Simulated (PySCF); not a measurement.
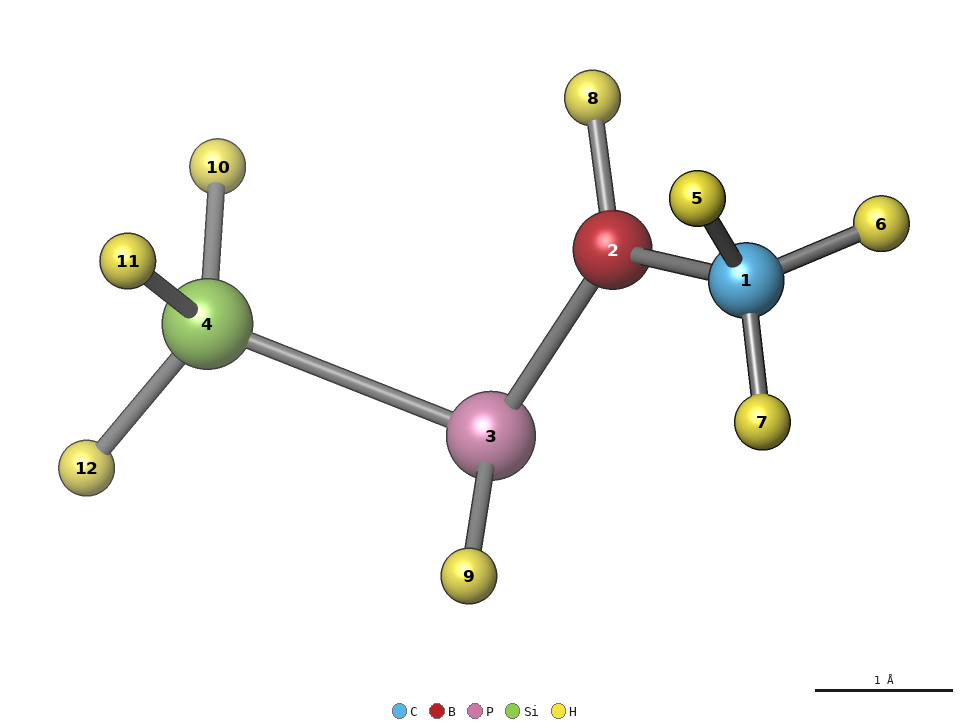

Orthographic view. Distant atoms are faded towards the background colour. The geometry was computed by an optimisation with PBE0-D3(BJ)/def2-SVP. No frequency run is at hand to confirm it as a minimum.

Write a MOL file (V2000) with the atoms in numerical order, bonds sorted by atom number with the orders drawn, and coordinates in the frame of the picture: x right, y up, z towards the viewer, origin at the mean position.

```
CH8BPSi
                    3D

 12 11  0  0  0  0  0  0  0  0999 V2000
    1.8700    0.2100    1.2100 C   0  0  0  0  0  0  0  0  0  0  0  0
    0.8900    0.4300    0.0200 B   0  0  0  0  0  0  0  0  0  0  0  0
   -0.0000   -0.9300   -0.9100 P   0  0  0  0  0  0  0  0  0  0  0  0
   -2.0800   -0.1100   -1.0800 Si  0  0  0  0  0  4  0  0  0  0  0  0
    1.5200    0.8100    2.0700 H   0  0  0  0  0  0  0  0  0  0  0  0
    2.8700    0.6200    0.9700 H   0  0  0  0  0  0  0  0  0  0  0  0
    1.9900   -0.8300    1.5500 H   0  0  0  0  0  0  0  0  0  0  0  0
    0.7500    1.5500   -0.4300 H   0  0  0  0  0  0  0  0  0  0  0  0
   -0.1600   -1.9600    0.0600 H   0  0  0  0  0  0  0  0  0  0  0  0
   -2.0100    1.0400   -2.0200 H   0  0  0  0  0  0  0  0  0  0  0  0
   -2.6700    0.3500    0.2200 H   0  0  0  0  0  0  0  0  0  0  0  0
   -2.9700   -1.1700   -1.6500 H   0  0  0  0  0  0  0  0  0  0  0  0
  1  2  1  0
  1  5  1  0
  1  6  1  0
  1  7  1  0
  2  3  1  0
  2  8  1  0
  3  4  1  0
  3  9  1  0
  4 10  1  0
  4 11  1  0
  4 12  1  0
M  END
```

Cost: the PBE0-D3(BJ)/def2-SVP geometry optimisation behind this (12 atoms in its input) took 21 s on one thread of Arm Neoverse V1, with a peak memory of 0.42 GiB. The host was shared with other jobs.
